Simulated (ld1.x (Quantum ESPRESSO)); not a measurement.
**Pseudopotential generation for selenium: PAW, PBEsol**

Do these settings give a usable potential? It is generated, then checked for transferability, scattering, ghosts and hardness.

Program: ld1.x (Quantum ESPRESSO) 7.5. Reference atom: PBEsol, scalar-relativistic, spherical and spin-unpolarised. All values are calculated.

### Step 1. Settings

The settings as typed:

```json
{
 "element": "selenium (Se, Z = 34)",
 "type": "PAW",
 "frozen core": "[Ne]",
 "valence charge": "24",
 "reference configuration": "3s2 3p6 3d10 4s2 4p4",
 "partial waves": "3s (bound): rcut 0.75, rcutus 0.95 bohr; 4s (bound): rcut 0.75, rcutus 0.95 bohr; 3p (bound): rcut 0.80, rcutus 0.90 bohr; 4p (bound): rcut 0.80, rcutus 0.90 bohr; 3d (bound): rcut 0.55, rcutus 0.70 bohr; 3d channel at -2.5 Ry: rcut 0.55, rcutus 0.70 bohr",
 "local potential": "all-electron potential smoothed inside 0.55 bohr (lloc = -1)",
 "core correction": "not asked for",
 "augmentation charge": "GAUSS, radius 0.55 bohr"
}
```

An earlier all-electron run gives the scale for the radii.

All-electron outer shells of the reference configuration (PBEsol, scalar-relativistic, ld1.x):

```
shell  level (eV)  outermost node (bohr)  outermost maximum (bohr)
   2s    -1605.96                   0.06                      0.17
   2p    -1412.93                      –                      0.13
   3s     -213.09                   0.24                      0.50
   3p     -152.76                   0.21                      0.50
   3d      -53.12                      –                      0.45
   4s      -17.29                   0.70                      1.51
   4p       -6.51                   0.74                      1.80
```

### Step 2. The generation run

File Se.in:

```
 &input
   title='Se', zed=34., rel=1, dft='PBESOL', iswitch=3,
   config='[Ar] 3d10 4s2 4p4',
   nld=3, rlderiv=1.05, eminld=-18.0, emaxld=5.0, deld=0.04
 /
 &inputp
   pseudotype=3, lpaw=.true., tm=.true., lloc=-1, rcloc=0.55,
   nlcc=.false.,
   which_augfun='GAUSS', rmatch_augfun=0.55,
   file_pseudopw='Se.UPF', file_wfcaegen='ae.wfc', file_wfcncgen='nc.wfc', file_beta='beta', file_chi='chi', file_wfcusgen='us.wfc'
 /
6
3S  1  0   2.00   0.00  0.75  0.95  0.0
4S  2  0   2.00   0.00  0.75  0.95  0.0
3P  2  1   6.00   0.00  0.80  0.90  0.0
4P  3  1   4.00   0.00  0.80  0.90  0.0
3D  3  2  10.00   0.00  0.55  0.70  0.0
3D  3  2   0.00  -2.50  0.55  0.70  0.0
 &test
   configts(1)='3s2 3p6 3d10 4s2 4p4'
 /
```

The run is started by

```console
ld1.x < Se.in > Se.out
```

What the program wrote to Se.out (without the banner and most projector matrices):

```text
     Program LD1 v.7.5
     --------------------------- All-electron run ----------------------------

     Se
     scalar relativistic calculation

     atomic number is 34.00
     dft =PBESOL   lsd =0 sic =0 latt =0  beta=0.20 tr2=1.0E-14
     Exchange-correlation= PBESOL
                           (   1   4  10   8   0   0   0)
     mesh =1211 r(mesh) =  99.34906 a.u. xmin = -7.00 dx = 0.01250
     1 Ry =  13.60569312 eV, c = 137.03599908

     n l     nl                  e(Ry)          e(Ha)          e(eV)
     1 0     1S 1( 2.00)      -918.3905      -459.1953    -12495.3394
     2 0     2S 1( 2.00)      -118.0358       -59.0179     -1605.9587
     2 1     2P 1( 6.00)      -103.8487       -51.9243     -1412.9329
     3 0     3S 1( 2.00)       -15.6618        -7.8309      -213.0903
     3 1     3P 1( 6.00)       -11.2273        -5.6137      -152.7552
     3 2     3D 1(10.00)        -3.9042        -1.9521       -53.1197
     4 0     4S 1( 2.00)        -1.2709        -0.6355       -17.2916
     4 1     4P 1( 4.00)        -0.4785        -0.2392        -6.5101

     final scf error:  7.0E-15 reached in  37 iterations

     Etot =   -4856.606378 Ry,   -2428.303189 Ha,  -66077.495998 eV

     Ekin =    4955.356302 Ry,    2477.678151 Ha,   67421.057163 eV
     Encl =  -11711.959396 Ry,   -5855.979698 Ha, -159349.325415 eV
     Eh   =    2072.227662 Ry,    1036.113831 Ha,   28194.093646 eV
     Exc  =    -172.230946 Ry,     -86.115473 Ha,   -2343.321391 eV

     normalization and overlap integrals

     s(1S/1S) =  1.000000  <r> =   0.0441  <r2> =    0.0026  r(max) =   0.0287
     s(2S/2S) =  1.000000  <r> =   0.1961  <r2> =    0.0453  r(max) =   0.1651
     s(2P/2P) =  1.000000  <r> =   0.1712  <r2> =    0.0359  r(max) =   0.1318
     s(3S/3S) =  1.000000  <r> =   0.5745  <r2> =    0.3801  r(max) =   0.5021
     s(3P/3P) =  1.000000  <r> =   0.5899  <r2> =    0.4084  r(max) =   0.5021
     s(3D/3D) =  1.000000  <r> =   0.6308  <r2> =    0.4982  r(max) =   0.4544
     s(4S/4S) =  1.000000  <r> =   1.7946  <r2> =    3.7050  r(max) =   1.5085
     s(4P/4P) =  1.000000  <r> =   2.2971  <r2> =    6.2421  r(max) =   1.7970

     ------------------------ End of All-electron run ------------------------

     --------------------- Generating PAW atomic setup --------------------

      Generating local potential from pseudized AE potential:
      Matching radius rcloc =   0.5500

      Local pseudo, rcloc= 0.548 Estimated cut-off energy=    80.85 Ry

      Computing core charge for PAW:

       r > 0.26 : true rho core
       r < 0.26 : rho core = a sin(br)/r    a= 135.30  b=  10.07

      Integrated core pseudo-charge :   4.89
      Wfc-us  3S rcutus= 0.950  Estimated cut-off energy=    60.26 Ry
      Wfc-us  4S rcutus= 0.950  Estimated cut-off energy=   123.47 Ry
      Wfc-us  3P rcutus= 0.904  Estimated cut-off energy=   102.39 Ry
      Wfc-us  4P rcutus= 0.904  Estimated cut-off energy=   188.78 Ry
      Wfc-us  3D rcutus= 0.704  Estimated cut-off energy=   231.64 Ry
      Wfc-us  3D rcutus= 0.704  Estimated cut-off energy=   237.70 Ry

     Required augmentation: GAUSS   radius:    0.550000
     Message from routine us2paw:
     GAUSS augmentation functions are ususally harder than BESSEL; use BESSEL instead unless you have discontinuity in local potential

     Estimated PAW energy = -852.988283 Ryd

     The PAW screened D coefficients
    35.05917    20.78259     0.00000     0.00000     0.00000     0.00000
    20.78259    11.01139     0.00000     0.00000     0.00000     0.00000
     0.00000     0.00000     2.86470     3.40174     0.00000     0.00000
     0.00000     0.00000     3.40174     1.38500     0.00000     0.00000
     0.00000     0.00000     0.00000     0.00000    -3.56696    -2.18626
     0.00000     0.00000     0.00000     0.00000    -2.18626    -1.33491

     The PAW descreened D coefficients (US)
     6.03919    -3.22334     0.00000     0.00000     0.00000     0.00000
    -3.22334    -3.79074     0.00000     0.00000     0.00000     0.00000
     0.00000     0.00000    14.86135    -1.89121     0.00000     0.00000
     0.00000     0.00000    -1.89121    -3.06901     0.00000     0.00000
     0.00000     0.00000     0.00000     0.00000    12.56863     8.20235
     0.00000     0.00000     0.00000     0.00000     8.20235     5.34955

     ------------------- End of pseudopotential generation -------------------

     [... the all-electron block is printed once more ...]


     Computing logarithmic derivative in   1.05644
     Computing logarithmic derivative in   1.05644
     Computing the partial wave expansion
     R is outside the sphere for l=    0 j= 0.00
     R is outside the sphere for l=    0 j= 0.00
     R is outside the sphere for l=    1 j= 0.00
     R is outside the sphere for l=    1 j= 0.00
     R is outside the sphere for l=    2 j= 0.00
     R is outside the sphere for l=    2 j= 0.00

     ---------------------- Testing the pseudopotential ----------------------

     Se
     scalar relativistic calculation

     atomic number is 34.00   valence charge is 24.00
     dft = SLA  PW   PSX  PSC   lsd =0 sic =0 latt =0  beta=0.20 tr2=1.0E-14
     mesh =1211 r(mesh) =  99.34906 xmin = -7.00 dx = 0.01250

     n l     nl             e AE (Ry)        e PS (Ry)    De AE-PS (Ry)
     1 0     3S   1( 2.00)      -15.66185      -15.66174       -0.00011
     2 1     3P   1( 6.00)      -11.22730      -11.22718       -0.00012
     3 2     3D   1(10.00)       -3.90422       -3.90422       -0.00001
     2 0     4S   1( 2.00)       -1.27091       -1.27088       -0.00003
     3 1     4P   1( 4.00)       -0.47848       -0.47844       -0.00005

     eps = 7.4E-15  iter = 11

     Etot =   -4856.606378 Ry,   -2428.303189 Ha,  -66077.495998 eV
     Etotps =  -852.996087 Ry,    -426.498044 Ha,  -11605.602996 eV

     Ekin =     815.859586 Ry,     407.929793 Ha,   11100.335164 eV
     Encl =   -2117.536910 Ry,   -1058.768455 Ha,  -28810.557368 eV
     Ehrt =     620.912927 Ry,     310.456464 Ha,    8447.950742 eV
     Ecxc =    -172.231691 Ry,     -86.115845 Ha,   -2343.331534 eV

     ---------------------- End of pseudopotential test ----------------------
```

Wall time 1.8 s (1 thread of Neoverse-V2, shared host). This counts the later configuration tests of the new file too.

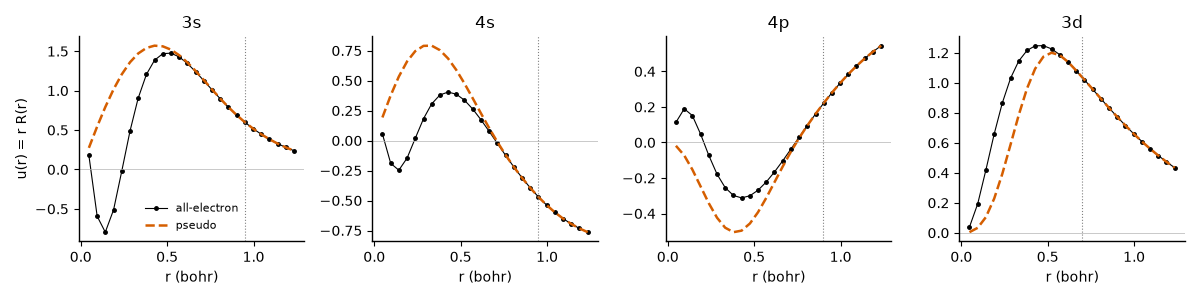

All-electron and pseudo partial waves (3s, 4s, 4p, 3d), with the matching radii dotted. The curves join 26 sampled radii, too few to resolve the innermost nodes.

(Part 1 of 2 ends here.)
